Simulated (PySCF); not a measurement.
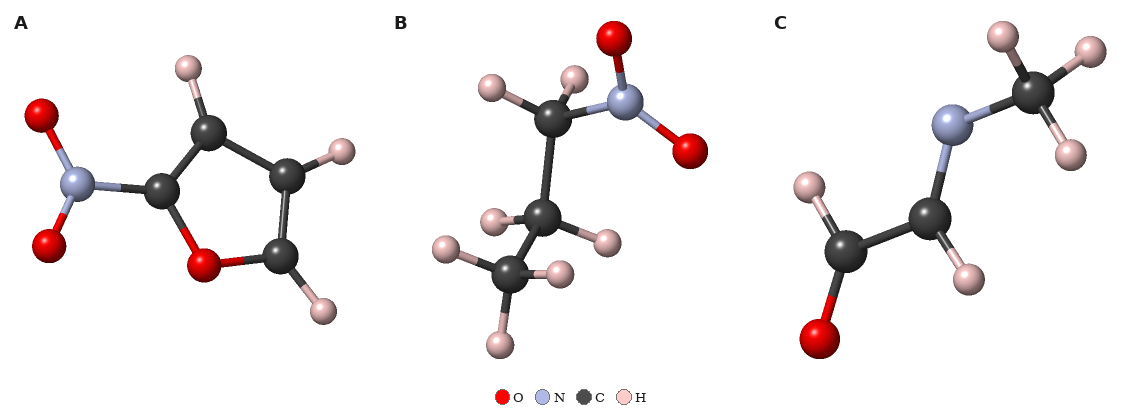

(Drawn from a calculation with PySCF.)

```xyz
13
charge 0, multiplicity 1
C    -1.3927    0.2837    0.5606
C    -0.4216   -0.7908    0.0991
C     0.6918   -0.2672   -0.7795
N     1.5979    0.6881   -0.0563
O     1.7921    0.4912    1.1209
O     2.0981    1.5676   -0.7154
H    -2.2115   -0.1541    1.1496
H    -1.8418    0.8168   -0.2925
H    -0.8880    1.0248    1.1988
H    -0.9517   -1.5642   -0.4811
H     0.0288   -1.2979    0.9656
H     0.3360    0.2833   -1.6599
H     1.3596   -1.0733   -1.1201
```

Which picture belongs to the input above?

B. The file holds C3H7NO2, `CCC[N+](=O)[O-]`.

Cost: 3 timed runs behind this (inputs of 10 to 13 atoms) needed 12 to 80 s of wall time each, on one thread of AMD EPYC 7R43 or Intel Xeon Platinum 8375C. The hosts were shared, so the times are rough.
